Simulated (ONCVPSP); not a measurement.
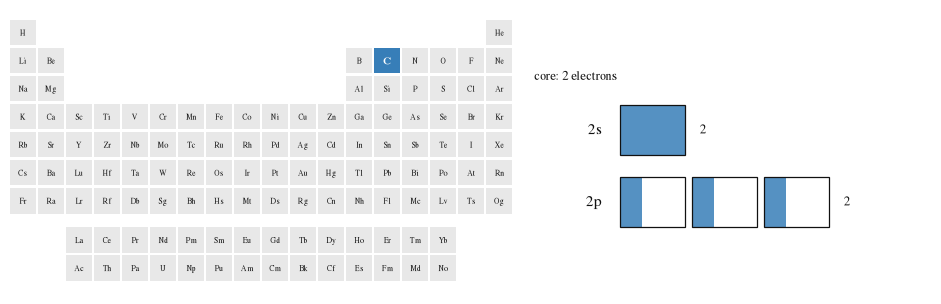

Fig. 1: Left, the place of carbon in the periodic table; right, the valence shells of the reference configuration: a box for each of the 2l + 1 orbitals, shaded by the share of the shell that is filled, with the electron count at the right. The shells are those of the unaltered input.

Pseudopotential generation, with input and output: C

Carbon (C, Z = 6), core [He], reference valence 2s2 2p2, valence charge 4. (This line and the method describe the unaltered input from which the odd one was made.) Level asked for: ONCV potential, PBEsol, scalar-relativistic, made with ONCVPSP 4.0.1.

### Input file
```
# ATOM AND REFERENCE CONFIGURATION
# atsym  z   nc   nv     iexc    psfile
  C 6.00    1    2  -116133      upf
#
#   n    l    f
    1    0    2.00
    2    0    2.00
    2    1    2.00
#
# PSEUDOPOTENTIAL AND OPTIMIZATION
# lmax
    1
#
#   l,   rc,      ep,       ncon, nbas, qcut
    0    1.35    0.00    5    8    5.80
    1    2.15    0.00    4    8    7.10
#
# LOCAL POTENTIAL
# lloc, lpopt,  rc(5),   dvloc0
    4    5    4.50    0.00
#
# VANDERBILT-KLEINMAN-BYLANDER PROJECTORs
# l, nproj, debl
    0    2    2.60
    1    2    1.80
#
# MODEL CORE CHARGE
# icmod, fcfact, rcfact
    3    3.25    1.10
#
# LOG DERIVATIVE ANALYSIS
# epsh1, epsh2, depsh
   -2.00    5.00    0.02
#
# OUTPUT GRID
# rlmax, drl
    6.00    0.01
#
# TEST CONFIGURATIONS
# ncnf
    4
# nvcnf
#   n    l    f
    2
    2    0    2.00
    2    1    1.00
#
    2
    2    0    2.00
    2    1    0.00
#
    2
    2    0    1.00
    2    1    0.00
#
    2
    2    0    0.00
    2    1    4.00
#
```

Hardware: 1 CPU thread, shared host.

Launched with:
```bash
oncvpsp.x < C.dat > C.out
```

### The program's output (extracts)
```
ONCVPSP  (Optimized Norm-Conservinng Vanderbilt PSeudopotential)
scalar-relativistic version 4.0.1

ONCVPSP  (Optimized Norm-Conservinng Vanderbilt PSeudopotential)
scalar-relativistic version 4.0.1 03/01/2019

While it is not required under the terms of the GNU GPL, it is
suggested that you cite D. R. Hamann, Phys. Rev. B 88, 085117 (2013)
in any publication utilizing these pseudopotentials.

test_data: rc < rc(lloc) for l = 0.  Not allowed.
test_data: rc < rc(lloc) for l = 1.  Not allowed.
ERROR: test_data found   2 ERROR; stopping
```

### Outcome

- outcome: refused by the program

### What went wrong

The input is odd on purpose: rc(5) set to 4.50 bohr. The generator stopped with the message “test_data: rc < rc(lloc) for l = 0. Not allowed.”. In words: the input breaks a rule of the program: no channel may have a smaller radius than the local channel.

Timing: the ONCVPSP run behind this lasted 0.01 s of wall time on one thread (processor not recorded).
